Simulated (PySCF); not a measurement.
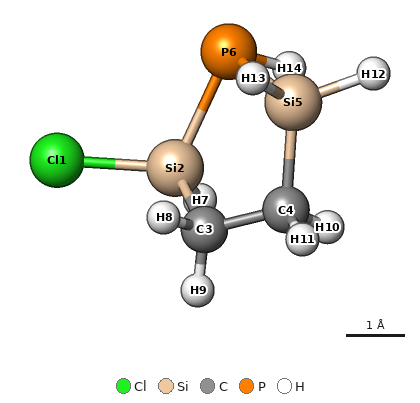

Figure 1. The structure as given in the input (ball-and-stick view, seen at a tilt; atoms are numbered from 1 in the order of the input).

# Two runs on C₂H₈ClPSi₂

System: C₂H₈ClPSi₂, SMILES Cl[Si@@H]1CC[SiH2]P1.
Method of the first run: GIAO PBE0/STO-3G NMR shielding, non-relativistic, gas phase (PySCF 2.14.0).

The geometry comes from this level: PBE0-D3(BJ)/def2-SVP. Text and figures count atoms from 1; the logs count them from 0 in places.

Input, the first run:
```
{"job": {"kind": "nmr", "xc": "PBE0", "basis": "STO-3G", "pop": true}, "charge": 0, "multiplicity": 1}
Cl    -1.002404    -6.262772    -4.584584
Si    -1.000104    -4.783412    -3.130983
C     -2.433269    -3.593574    -3.451748
C     -2.131986    -2.227503    -2.823285
Si    -0.398617    -1.679184    -3.366873
P      0.900238    -3.545210    -3.227697
H     -1.106416    -5.468066    -1.809978
H     -2.530499    -3.506260    -4.548493
H     -3.379923    -4.028358    -3.089476
H     -2.138757    -2.294038    -1.720975
H     -2.890178    -1.473984    -3.095651
H      0.166556    -0.572340    -2.538324
H     -0.426844    -1.254637    -4.800151
H      0.981067    -3.475494    -1.800527
```

The first line tells a small driver script what to run in PySCF; the rest is the geometry in Å.

Hardware: 1 CPU thread, shared host.

Output (the first run):
```
coarse grid: 13632 points
cycle   1  E = -1444.5861871295  dE = -3.884e-01  |g| = 3.617e-01  |ddm| = 4.442e+00
cycle   2  E = -1444.6036569934  dE = -1.747e-02  |g| = 3.252e-01  |ddm| = 1.321e+00
cycle   3  E = -1444.6457999305  dE = -4.214e-02  |g| = 1.838e-02  |ddm| = 6.139e-01
cycle   4  E = -1444.6459597807  dE = -1.599e-04  |g| = 6.790e-03  |ddm| = 5.725e-02
cycle   5  E = -1444.6459790679  dE = -1.929e-05  |g| = 1.924e-03  |ddm| = 1.634e-02
cycle   6  E = -1444.6459805026  dE = -1.435e-06  |g| = 3.074e-04  |ddm| = 3.760e-03
final grid: 112920 points
cycle   7  E = -1444.5850388921  dE = -3.313e-06  |g| = 3.974e-03  |ddm| = 1.293e-02
cycle   8  E = -1444.5850385990  dE =  2.932e-07  |g| = 4.094e-03  |ddm| = 1.235e-02
cycle   9  E = -1444.5850442871  dE = -5.688e-06  |g| = 1.638e-04  |ddm| = 6.378e-03
cycle  10  E = -1444.5850442985  dE = -1.140e-08  |g| = 2.169e-05  |ddm| = 3.491e-04
cycle  11  E = -1444.5850442986  dE = -1.751e-10  |g| = 8.626e-06  |ddm| = 5.485e-05
converged SCF energy = -1444.5850442986

GIAO shielding tensors (ppm)
atom      isotropic    diamagn.    paramagn.     s11        s22        s33       span
  0 Cl    1191.204    1122.649      68.555   1074.622   1235.824   1263.165    188.542
  1 Si     467.670     866.001    -398.330    364.703    512.319    525.988    161.285
  2 C      219.461     234.977     -15.516    203.932    215.792    238.660     34.728
  3 C      222.450     254.908     -32.459    208.295    218.517    240.538     32.243
  4 Si     530.247     875.022    -344.775    445.649    550.957    594.136    148.487
  5 P      770.883     957.610    -186.726    727.723    755.656    829.271    101.548
  6 H       29.567      30.985      -1.418     25.062     27.445     36.195     11.133
  7 H       32.028      23.313       8.715     26.388     30.172     39.524     13.136
  8 H       31.605      25.006       6.599     24.602     28.990     41.224     16.622
  9 H       32.532      40.676      -8.144     27.852     28.622     41.121     13.269
 10 H       31.925      34.042      -2.118     25.365     27.985     42.424     17.059
 11 H       30.493      38.461      -7.968     26.123     27.332     38.024     11.901
 12 H       30.565      31.144      -0.578     26.858     27.272     37.565     10.706
 13 H       32.970      39.630      -6.660     27.807     28.795     42.307     14.499
```

The input of the second run differs as follows (lines with − go, lines with + come):
```diff
-"basis": "STO-3G"
+"basis": "def2-SVP"
```

Predict how the results change.

The total energy of the second run is 10009.9 kcal/mol lower, which measures the change of settings and not a stability. The HOMO goes from −4.69 to −7.49 eV. The LUMO goes from 4.44 to −0.15 eV. The dipole moment goes from 3.54 to 2.87 D. Of all shieldings, the largest change is that of Cl1, by −220.9 ppm. The SCF takes 12 iterations against 11. The basis functions go from 54 to 140.

Output (the second run):
```
coarse grid: 13632 points
cycle   1  E = -1460.3320701098  dE =  3.253e-01  |g| = 3.692e-01  |ddm| = 3.663e+00
cycle   2  E = -1460.3233980790  dE =  8.672e-03  |g| = 4.118e-01  |ddm| = 1.006e+00
cycle   3  E = -1460.3711653110  dE = -4.777e-02  |g| = 3.679e-02  |ddm| = 5.341e-01
cycle   4  E = -1460.3714864272  dE = -3.211e-04  |g| = 1.787e-02  |ddm| = 7.853e-02
cycle   5  E = -1460.3715859709  dE = -9.954e-05  |g| = 4.199e-03  |ddm| = 3.299e-02
cycle   6  E = -1460.3715914098  dE = -5.439e-06  |g| = 1.027e-03  |ddm| = 7.040e-03
final grid: 112920 points
cycle   7  E = -1460.5368598170  dE = -1.413e-05  |g| = 5.314e-03  |ddm| = 2.583e-02
cycle   8  E = -1460.5368534783  dE =  6.339e-06  |g| = 7.063e-03  |ddm| = 1.398e-02
cycle   9  E = -1460.5368678039  dE = -1.433e-05  |g| = 3.919e-04  |ddm| = 8.335e-03
cycle  10  E = -1460.5368678508  dE = -4.692e-08  |g| = 1.186e-04  |ddm| = 7.646e-04
cycle  11  E = -1460.5368678551  dE = -4.307e-09  |g| = 2.439e-05  |ddm| = 1.991e-04
cycle  12  E = -1460.5368678553  dE = -1.814e-10  |g| = 6.740e-06  |ddm| = 4.264e-05
converged SCF energy = -1460.5368678553

GIAO shielding tensors (ppm)
atom      isotropic    diamagn.    paramagn.     s11        s22        s33       span
  0 Cl     970.341    1140.185    -169.844    945.186    974.153    991.683     46.498
  1 Si     368.638     876.421    -507.783    281.347    400.519    424.048    142.701
  2 C      177.026     241.921     -64.895    161.370    178.488    191.220     29.850
  3 C      184.581     254.557     -69.976    173.699    184.899    195.144     21.445
  4 Si     433.976     884.818    -450.842    356.660    449.722    495.546    138.886
  5 P      676.737     966.476    -289.739    619.694    674.918    735.599    115.905
  6 H       25.598      28.155      -2.557     21.598     24.236     30.960      9.362
  7 H       30.759      24.132       6.627     26.179     29.495     36.602     10.423
  8 H       29.731      24.276       5.455     24.213     28.198     36.783     12.569
  9 H       31.134      37.715      -6.581     26.727     28.215     38.461     11.733
 10 H       30.133      32.834      -2.701     24.534     27.345     38.519     13.985
 11 H       26.620      32.749      -6.129     22.660     24.293     32.907     10.247
 12 H       27.072      30.651      -3.579     23.163     24.772     33.280     10.117
 13 H       30.830      33.183      -2.353     25.651     26.595     40.243     14.591
```

The two runs side by side:

```csv
quantity,the first run,the second run
outcome,converged,converged
total energy (hartree),−1444.585044,−1460.536868
HOMO (eV),−4.69,−7.49
LUMO (eV),4.44,−0.15
dipole moment (D),3.54,2.87
shielding of Cl1 (ppm),1191.2,970.3
shielding of Si2 (ppm),467.7,368.6
shielding of C3 (ppm),219.5,177.0
shielding of C4 (ppm),222.4,184.6
shielding of Si5 (ppm),530.2,434.0
shielding of P6 (ppm),770.9,676.7
shielding of H7 (ppm),29.6,25.6
SCF iterations,11,12
basis functions,54,140
wall time (shared host),4.9 s,15 s
```
